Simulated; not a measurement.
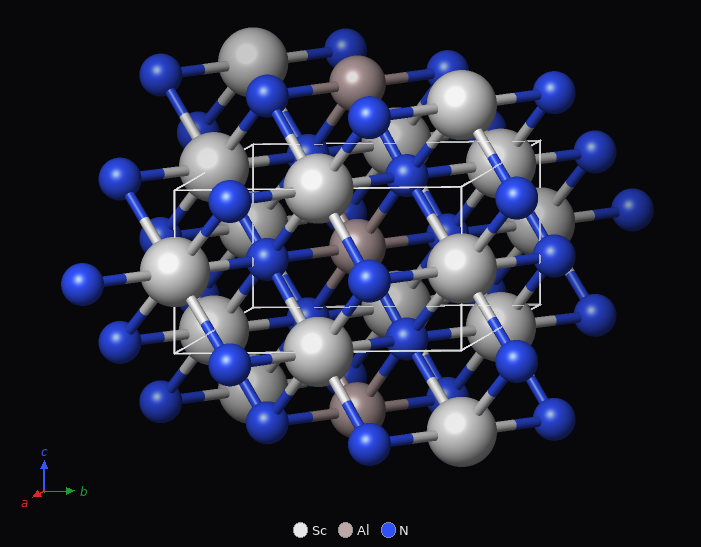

The crystal in a ball-and-stick representation, seen slightly off an axis. Atoms at the boundary of the simulation cell (the box) are drawn once for each face, edge or corner they touch. Outside the box, the atoms bonded to those within are drawn.

```xyz
8
Lattice="3.1125 -4.4392 0.0000 3.1125 4.4392 0.0000 0.0000 0.0000 3.1230" Properties=species:S:1:pos:R:3 pbc="T T T"
Sc    1.5563    2.2196    0.0000
Sc    3.1125    4.4392    1.5615
Sc    1.5563   -2.2196    0.0000
Al    3.1125    0.0000    1.5615
N     4.5853    0.0000    0.0000
N     3.1125   -2.1931    1.5615
N     3.1125    2.1931    1.5615
N     1.6397    0.0000    0.0000
```

Theory: DFT PBE, scalar-relativistic, plane waves, PAW. Numerical settings: 420 eV cutoff, an 8×8×12 k-point grid, Gaussian smearing of 0.02 eV, no spin polarisation.

Q: State the Bader charges by element.

A: Sc +1.81 e; Al +2.41 e; N -2.03 to -1.90 e.

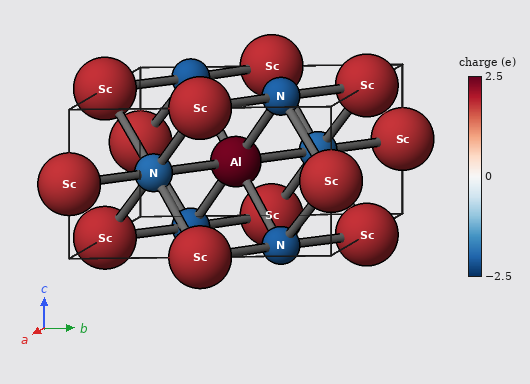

The atoms coloured by those charges.

Starting structure: a structure type filled with these elements by a generator (whether the compound takes this form wasn't checked). Earlier steps of the study may have refined or changed the cell and positions. An electronic-structure calculation with the program was run on it.

The PBE single point behind this (8 atoms in its input) took 91 s of wall time on one thread of Intel Xeon 6975P-C (Granite Rapids), with a peak memory of 1.2 GiB. The command was `dft run input.yaml --threads 1 --pin off --max-ram 2560MiB --backend cpu --events-out ev --progress --plain --runs-dir out`. The host was shared with other jobs. The program was a development build.
